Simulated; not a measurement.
# Effective band structure of YSc5Si6 (Y on 17 % of the Sc sites, one arrangement), part 3 of 3

Wanted: the spectral function A(k,E) of YSc5Si6 (Y on 17 % of the Sc sites, one arrangement) along the parent's path.

DFT, PBE, plane-wave PAW, default files, scalar-relativistic.

So far: The starting structure; Relaxing the atoms; Unfolding onto the small cell.

The structure was built from a prototype and need not be the compound's stable phase.

## (3) Unfolding onto the small cell (continued)

The intensity has structure finer than the step of the table below, so its rows give means over 2.5 eV, whole bins alone (the curve runs from -29.8 to 1.38 eV). Peaks (eV: height): Y L-beta2 -1.02: 100.0; Sc L-alpha -0.62: 99.7; Si K-beta -2.23: 99.8; Si K-beta, E along x -2.12: 142; Si K-beta, E along y -2.33: 98.3.

Shapes are the site's partial DOS without matrix elements, which overweights lines from ligand s bands. The intensity by emission energy less the core level's binding energy, zero at the Fermi level; means over each step; values in % of the unpolarised maximum:

| emission energy less the core level's binding energy (eV) | Y L-beta2 | Sc L-alpha | Si K-beta | Si K-beta, E along x | Si K-beta, E along y | Si K-beta, E along z | Si L2,3 |
| --- | --- | --- | --- | --- | --- | --- | --- |
| -27.5 | 1.13 | 0.303 | 1.78 | 2.17 | 1.62 | 1.56 | 0.912 |
| -25.0 | 0.451 | 0.0238 | 0.145 | 0.163 | 0.139 | 0.133 | 0.00436 |
| -22.5 | 0.702 | 0.178 | 0.835 | 0.971 | 0.790 | 0.743 | 0.549 |
| -20.0 | 0.638 | 0.0452 | 0.233 | 0.258 | 0.224 | 0.216 | 0.0263 |
| -17.5 | 0.761 | 0.0445 | 0.170 | 0.161 | 0.175 | 0.174 | 0.0111 |
| -15.0 | 1.19 | 0.0676 | 0.258 | 0.220 | 0.274 | 0.280 | 0.0227 |
| -12.5 | 2.59 | 0.146 | 0.613 | 0.364 | 0.769 | 0.705 | 0.372 |
| -10.0 | 10.5 | 3.05 | 6.18 | 1.07 | 7.55 | 9.92 | 62.5 |
| -7.5 | 19.2 | 6.18 | 9.79 | 2.46 | 9.41 | 17.5 | 55.3 |
| -5.0 | 32.1 | 9.98 | 28.9 | 28.9 | 32.3 | 25.4 | 30.8 |
| -2.5 | 80.2 | 49.5 | 79.8 | 103 | 78.0 | 58.1 | 13.0 |
| 0.0 | 66.8 | 51.8 | 18.5 | 22.4 | 14.2 | 18.3 | 1.73 |

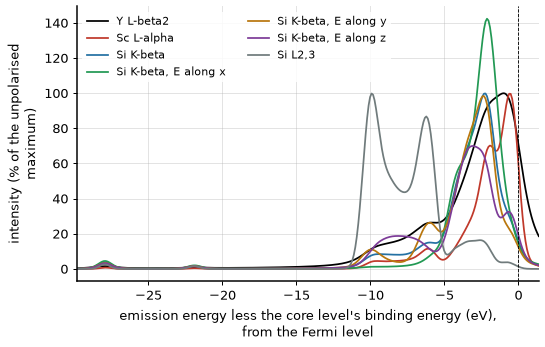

Intensity, plotted against emission energy less the core level's binding energy.

Table of broadened DOS, unweighted empty DOS by E, zero at the Fermi level; read off at these points:

| E (eV) | broadened DOS, unweighted empty DOS (states/eV/cell) |
| --- | --- |
| -0.93 | 1.6e-4 |
| -0.62 | 0.0278 |
| -0.33 | 0.895 |
| -0.12 | 3.72 |
| -0.03 | 5.95 |
| 0.17 | 10.2 |
| 0.47 | 12.3 |
| 0.78 | 12.3 |
| 0.97 | 12.4 |
| 1.27 | 14.9 |
| 1.57 | 18.4 |

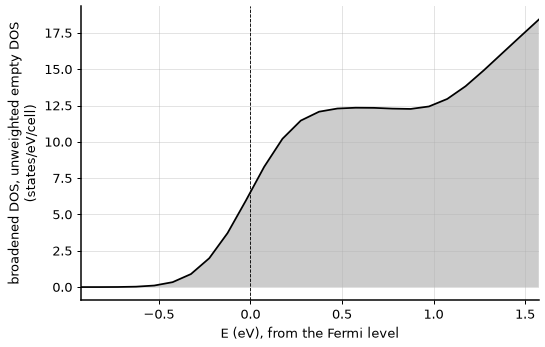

Broadened DOS, unweighted empty DOS against E.

Recipe: projected DOS times atomic cross section and asymmetry factor (unpolarised light, 60° from the beam), occupied states only, Fermi edge at 300 K, a Lorentzian width of 0.2 eV growing by 0 eV per eV of binding energy, and a resolution of 0.35 eV. Curves are cut 10 eV under the photon energy, above any shell that the free atom's threshold puts out of reach, or at the lower edge of the window: 11.2 eV at 21.2 eV, 29.9 eV at 150 eV, 29.9 eV at 1486.7 eV, 29.9 eV at 2984.3 eV and 29.9 eV at 5950 eV. A star in tables and legends marks shells that hold the states left over by the projection (0.8 % of the filled ones), a stand-in for orbitals that the files don't project on. Matrix elements of the solid and inelastic losses aren't modelled, nor non-dipole terms, which matter above 3 keV.

How the area divides among the shells (%):

| shell | 21.2 eV | 150 eV | 1486.7 eV | 2984.3 eV | 5950 eV |
| --- | --- | --- | --- | --- | --- |
| Sc 4s | 0.5 | 0.4 | 0.8 | 1.2 | 1.8 |
| Sc 3p | 0.0 | 66.5 | 68.1 | 59.5 | 49.6 |
| Sc 3d | 67.7 | 15.4 | 0.9 | 0.3 | 0.1 |
| Si 3s | 2.4 | 4.2 | 6.7 | 8.7 | 11.3 |
| Si 3p | 6.1 | 8.4 | 2.5 | 1.7 | 1.1 |
| Y 4p | 0.0 | 3.8 | 19.3 | 27.1 | 34.6 |
| Y 4d | 23.2 | 1.2 | 1.5 | 1.1 | 0.7 |

Cross sections used, in Mb an electron:

| shell | 21.2 eV | 150 eV | 1486.7 eV | 2984.3 eV | 5950 eV |
| --- | --- | --- | --- | --- | --- |
| Sc 4s | 0.085 | 0.012 | 2.0e-4 | 4.4e-5 | 8.6e-6 |
| Sc 3p | - | 0.17 | 0.0015 | 1.9e-4 | 2.0e-5 |
| Sc 3d | 3.1 | 0.12 | 5.7e-5 | 3.3e-6 | 1.7e-7 |
| Si 3s | 0.13 | 0.041 | 5.3e-4 | 1.0e-4 | 1.6e-5 |
| Si 3p | 0.15 | 0.034 | 8.8e-5 | 8.8e-6 | 7.5e-7 |
| Y 4p | - | 0.051 | 0.0021 | 4.2e-4 | 6.8e-5 |
| Y 4d | 4.2 | 0.040 | 4.0e-4 | 4.1e-5 | 3.3e-6 |

States with weight above 0.08 nearest the zero at Γ of the zone, within the window kept, -8.8 to 2.5 eV (levels that the program groups as degenerate share a row):

| E (eV) | weight, total |
| --- | --- |
| -2.32 | 0.25 |
| -2.21 | 0.71 |
| -1.54 | 0.87 |
| -1.17 | 0.97 |
| -0.01 | 0.09 |
| 0.10 | 0.90 |
| 0.71 | 0.92 |
| 1.44 | 0.95 |
| 1.96 | 0.94 |
| 2.00 | 0.75 |

States with weight above 0.08 nearest the zero at Y of the zone, within the window kept, -8.8 to 2.5 eV (levels that the program groups as degenerate share a row):

| E (eV) | weight, total |
| --- | --- |
| -2.02 | 0.96 |
| -1.81 | 0.89 |
| -1.78 | 0.55 |
| -1.70 | 0.45 |
| -1.01 | 0.90 |
| -0.53 | 0.93 |
| 1.19 | 0.93 |
| 1.35 | 0.94 |
| 1.77 | 0.90 |
| 1.97 | 0.88 |

States with weight above 0.08 nearest the zero at C0 of the zone, within the window kept, -8.8 to 2.5 eV (levels that the program groups as degenerate share a row):

| E (eV) | weight, total |
| --- | --- |
| -1.97 | 0.29 |
| -1.84 | 0.70 |
| 0.47 | 0.97 |
| 0.68 | 0.96 |
| 1.31 | 0.96 |
| 1.64 | 0.10 |
| 1.68 | 0.86 |
| 1.81 | 0.63 |
| 1.88 | 0.31 |
| 2.03 | 0.35 |

States with weight above 0.08 nearest the zero at Σ0 of the zone, within the window kept, -8.8 to 2.5 eV (levels that the program groups as degenerate share a row):

| E (eV) | weight, total |
| --- | --- |
| -1.97 | 0.29 |
| -1.84 | 0.70 |
| 0.47 | 0.97 |
| 0.68 | 0.96 |
| 1.31 | 0.96 |
| 1.64 | 0.10 |
| 1.68 | 0.86 |
| 1.81 | 0.63 |
| 1.88 | 0.31 |
| 2.03 | 0.35 |

The largest force component on a free atom is 0.014 eV/Å, so the atoms are at rest for these settings too. At the Fermi level the DOS is 12.78 states/eV a cell, and on the broadened curves Sc 3d holds 66 % of the total there.

## (4) Results

```json
{"least gap of the main run, on its meshes and path": "under 0.05 eV or none", "weight of the stored levels near the edges (6 eV each way at most) held by levels of under half a state": "20 %, in 18.0 levels a point", "strongest listed peak within 13 eV of the zero, at 1486.7 eV": "9.9 eV binding, mostly Si 3s", "strongest listed peak within 13 eV of the zero, at 21.2 eV": "0.6 eV binding, mostly Sc 3d", "Sc 3d centre of the filled part": "-2.20 eV (2.0 states an atom)"}
```

What this shows: In YSc5Si6 (Y on 17 % of the Sc sites, one arrangement), 61 % of the unfolded weight of the stored levels near the edges (6 eV each way at most) lies in levels of weight 0.8 or more, which follow one band of the small cell, and 20 % in levels under 0.5; close or degenerate levels can share a band's weight without a visible splitting, and the cell has no clear gap on its mesh. At 21.2 eV the valence spectrum has its highest listed peaks within 10.8 eV at 0.6 eV (Sc 3d) and 2.0 eV (Sc 3d). At 1486.7 eV the valence spectrum has its highest listed peaks within 13 eV at 0.7 eV (mixed, Y 4d leading), 2.2 eV (mixed, Si 3p leading), 3.2 eV (mixed, Si 3p leading), 6.2 eV (Si 3s) and 9.9 eV (Si 3s), and the deeper Sc 3p line at 27.9 eV is higher still (without the spin–orbit splitting that a measurement shows). The shell named is the one with most of the intensity, cross sections included, not always the one with most states there. Point labels of the unfolded spectra are those of the small cell's ideal zone; band tables of other cells use their own zones, and a strained cell shifts the points a little. One cell of 24 atoms and one direction of each star were sampled; over many such cells the split levels would merge into broadened bands.

Run times and hardware (PBE, YSc5Si6, 24 atoms, k-mesh 6×4×4, cutoff 420 eV), all on 4 threads of Intel Xeon Platinum 8488C (Sapphire Rapids), shared host:

| run | wall time |
| --- | --- |
| relaxation of atoms | 2 min |
| SCF, states at listed k-points, fields at the nuclei and DOS | 72 s |

[Logs are printed without paths, hosts, clocks, repeated set-up lines and the standing remarks that a program may print on its own settings, such as how far it seeks lower states.]

[Hosts, paths, dates, database ids (printed as entryN), source tags and the programs' standing remarks are cut or masked in the printed files.]

[Maps of the electrostatic potential energy from the program leave out the sawtooth potential of an applied field or a dipole correction, so their vacuum need not be flat; work functions include it.]
